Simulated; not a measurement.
# What other settings do to the phonons of (AgCl)3(AgBr)1 [001] superlattice, started as rocksalt type, part 2 of 2

Aim: a phonon run on (AgCl)3(AgBr)1 [001] superlattice, started as rocksalt type at the usual settings, then tests of other inputs against it.

DFT PBEsol, scalar-relativistic, plane waves, PAW.

So far: The structure; Modes at Γ.

The structure was built from a prototype and need not be the compound's stable phase.

## 2. Modes at Γ (continued)

Without the LO-TO term. Patterns of degenerate modes are one choice out of their space. The modes at Γ (shares of kinetic energy by element, %):

```csv
mode,frequency (cm⁻¹),symmetry,Ag %,Br %,Cl %
1,0.0,acoustic,70,13,17
2,0.0,acoustic,70,13,17
3,0.0,acoustic,70,13,17
4,21.9,Eu,72,20,8
5,21.9,Eu,72,20,8
6,22.7,Eg,85,0,15
7,22.7,Eg,85,0,15
8,30.2,Eu,84,5,10
9,30.2,Eu,84,5,10
10,46.3,A2u,87,8,5
11,76.6,A2u,93,0,7
12,90.7,A1g,98,0,2
13,99.7,Eu,25,3,71
14,99.7,Eu,25,3,71
15,105.1,A2u,29,61,11
16,119.3,Eg,15,0,85
17,119.3,Eg,15,0,85
18,124.7,Eu,32,43,26
19,124.7,Eu,32,43,26
20,138.4,Eu,17,15,68
21,138.4,Eu,17,15,68
22,146.2,A2u,13,17,70
23,163.4,A1g,2,0,98
24,193.0,A2u,9,2,90
```

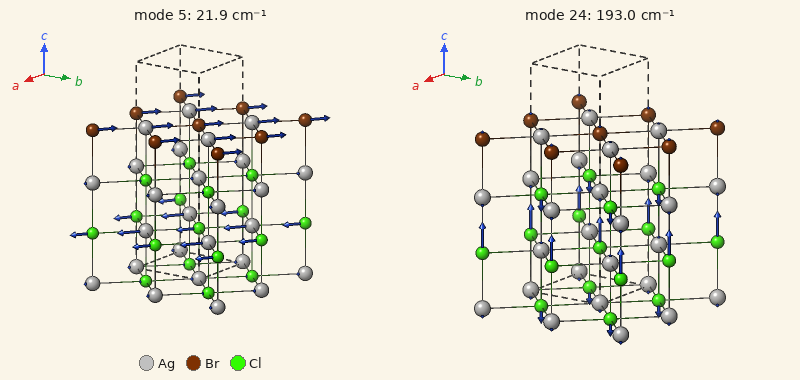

Displacement patterns of modes 5 and 24 at Γ; arrows are exaggerated. 2×2×1 cells are drawn. Some periodic images of atoms are drawn too.

Before it was imposed, the acoustic sum rule was missed by 8.4e-5 eV/Å² and the charge sum rule by 0.039 e. The charge miss is large and points to the mesh or the basis. The lowest optical mode is real, 21.9 cm⁻¹.

## 3. Test: three SCF iterations

The change under test: three SCF iterations. The ground state may not be reached. Against the base run the input also has no field response and no Raman tensors.

File input.yaml:

```yaml
crystal:
  lattice:
    - [2.7635219839, 2.7635219839, 0.0]
    - [-2.7635219839, 2.7635219839, 0.0]
    - [0.0, 0.0, 10.9556161161]
  atoms:
    - { symbol: Ag, position: [0.0, 0.0, 0.0062226078] }
    - { symbol: Ag, position: [0.5, 0.5, 0.25] }
    - { symbol: Ag, position: [0.0, 0.0, 0.4937773922] }
    - { symbol: Ag, position: [0.5, 0.5, 0.75] }
    - { symbol: Br, position: [0.0, 0.0, 0.75] }
    - { symbol: Cl, position: [0.5, 0.5, 0.0052695595] }
    - { symbol: Cl, position: [0.0, 0.0, 0.25] }
    - { symbol: Cl, position: [0.5, 0.5, 0.4947304405] }
kpoints:
  mp_grid: { grid: [8, 8, 4] }
hamiltonian:
  xc: pbesol
scf:
  occupations: { method: fixed }
  max_iter: 3
output:
  eigenvalues: true
phonons:
  method: dfpt
```

Command:

```sh
dft run input.yaml --threads 4 --pin off --max-ram 14336MiB --backend cpu --events-out ev --progress --plain --runs-dir out
```

Numbers of over 12 decimals in the logs are rounded to 6 here.

Output:

```text
zone centre: on kpoints.mp_grid the ground state, and the responses unless they are solved on pairs of k-points, stand on 63 of the mesh's 256 k-points, reduced under 4 symmetry operations, with k and −k counted as one. Each operation leaves every solved displacement unchanged or reverses it
Engine: dft, aarch64-unknown-linux-gnu
Pseudopotentials: kind: paw
Pseudopotential: Ag, paw, valence charge 19, recommended cutoff 420 eV (normal), Ag.paw
Pseudopotential: Br, paw, valence charge 7, recommended cutoff 420 eV (normal), Br.paw
Pseudopotential: Cl, paw, valence charge 7, recommended cutoff 420 eV (normal), Cl.paw
Functional definition: PBEsol
  exchange = pbesol_x
  correlation = pbesol_c
Crystal: 8 atoms, lattice volume = 167.337 Å³
Basis set: ecut = 420 eV, 3325 PW (Γ), exchange–correlation on 54×54×160 points (8 copies of the dense FFT grid, shifted against one another)
Bands: 63, of which v1, the nominal top of the filled ones, is band 52 counted from 1 (51 counted from 0)
Symmetry: 16 space group operations
k-points: 63 of 256 (irreducible under 4 space group operations, time reversal used)
Non-local potential: Ag, projectors of the file, l = 0: 3, l = 1: 2, l = 2: 2, l = 3: 1
Non-local potential: Br, projectors of the file, l = 0: 2, l = 1: 2, l = 2: 2
Non-local potential: Cl, projectors of the file, l = 0: 2, l = 1: 2, l = 2: 2
PAW form: soft (Blöchl's): semilocal exchange-correlation on the pseudo side does not see the compensation charge
PAW frozen core: Ag, regenerated for the run's functional, and the local potential with it (the file was generated under x = pbe(κ = 0.804, μ = 0.219515), c = pbe(β = 0.066725))
PAW frozen core: Br, regenerated for the run's functional, and the local potential with it (the file was generated under x = pbe(κ = 0.804, μ = 0.219515), c = pbe(β = 0.066725))
PAW frozen core: Cl, regenerated for the run's functional, and the local potential with it (the file was generated under x = pbe(κ = 0.804, μ = 0.219515), c = pbe(β = 0.066725))
PAW one-centre angular grid: Ag, 590 points (default); XC on 64 Gauss nodes
PAW one-centre angular grid: Br, 110 points (default); XC on 64 Gauss nodes
PAW one-centre angular grid: Cl, 110 points (default); XC on 64 Gauss nodes
Initial density: superposition of atomic densities (neutral atoms: chi_scale 0, normalization atom), corrected by the library's trained network
Initial wavefunctions: pseudopotential atomic-orbital guess
Functional: x = pbesol(κ = 0.804, μ = 0.123457), c = pbesol(β = 0.046)
SCF iter   1: F=—  HF=-36010.670149 eV  |F-HF|=—  |Δ(HF+E_count)|=         —  Δρ=7.61e-3  dr2=1.02e-1  ethr=1.77e-3  ⟨swp⟩=9.9  Hψ=43035  notcnv=0
preconditioner: auto → Resta (q_TF=auto, 2.520 Å⁻¹)  ε∞=7.0  [insulator: Δε(μ)=0.362 eV  Ē_g=9.981 eV  n_scr=48 (ndim 8)  ℏωp=24.4 eV  f_vac=0.024  ε∞_Penn≈7.0]
SCF iter   2: F=—  HF=-36010.641167 eV  |F-HF|=—  |Δ(HF+E_count)|=   2.90e-2  Δρ=2.56e-3  dr2=1.35e-2  ethr=9.85e-5  ⟨swp⟩=5.1  Hψ=23778  notcnv=0
SCF iter   3: F=—  HF=-36010.637690 eV  |F-HF|=—  |Δ(HF+E_count)|=   3.48e-3  Δρ=9.01e-4  dr2=1.45e-3  ethr=1.30e-5  ⟨swp⟩=4.2  Hψ=21889  notcnv=0
Error: did not converge after 3 iterations: dr2 = 1.45e-3 (threshold 1.00e-10), under the density mixer `msr1`, which `scf.mixing.algorithm: auto` chose by the deck's other keys (type `scf.mixing.algorithm: msr1` to keep it); at k-index 0, counted from 0 in this SCF's own list of k-points, the highest band that the last eigensolve's fill by count filled, 7.302553 eV, and the lowest that it left empty, 9.504748 eV, la [...]
```

It took 9.1 s on 4 threads of Arm Neoverse V2, shared host; peak memory 0.78 GiB.

No converged result was reached; the numbers in the log don't describe the system.

The program's message: “did not converge after 3 iterations: dr2 = 1.45e-3 (threshold 1.00e-10), under the density mixer `msr1`, which `scf.mixing.algorithm: auto` chose by the deck's other keys (type `scf.mixing.algorithm: …”

The fault put into the input: too few SCF iterations.

## 4. Outcome

| Item | Value |
| --- | --- |
| highest optical mode at the zone centre (no LO-TO term), base | 193 cm⁻¹ |
| lowest optical zone-centre mode, base | 21.9 cm⁻¹ |

In words: With three SCF iterations the run did not converge: too few SCF iterations. The starting cell was built on a prototype and not taken from a measurement, so the phase need not exist. These are harmonic frequencies at zero temperature: anharmonic shifts, linewidths and thermal expansion are left out.

[Logs are printed without paths, hosts, clocks, repeated set-up lines and the standing remarks that a program may print on its own settings, such as how far it seeks lower states.]

[Hosts, paths, dates, database ids (printed as entryN), source tags and the programs' standing remarks are cut or masked in the printed files.]
